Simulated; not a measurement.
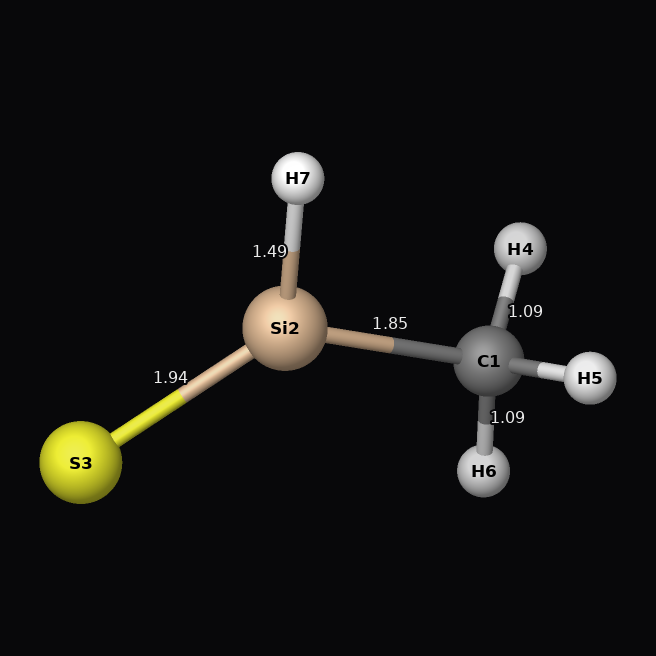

Bond lengths are marked in Å; every bond is drawn as one stick. The computed structure is the end point of a PBE0-D4/def2-TZVP optimisation. No frequency run is at hand to confirm it as a minimum.

Which of the marked bonds are single, double, triple or aromatic?

C1–Si2 single; C1–H4 single; C1–H6 single; Si2–S3 double; Si2–H7 single.

Give the structure as SMILES.

C[SiH]=S

The PBE0-D4/def2-TZVP relaxation behind this (7 atoms in its input) took 13 s (wall time) on 2 threads of AMD EPYC 7B13. The host was shared, and the program was a development build.
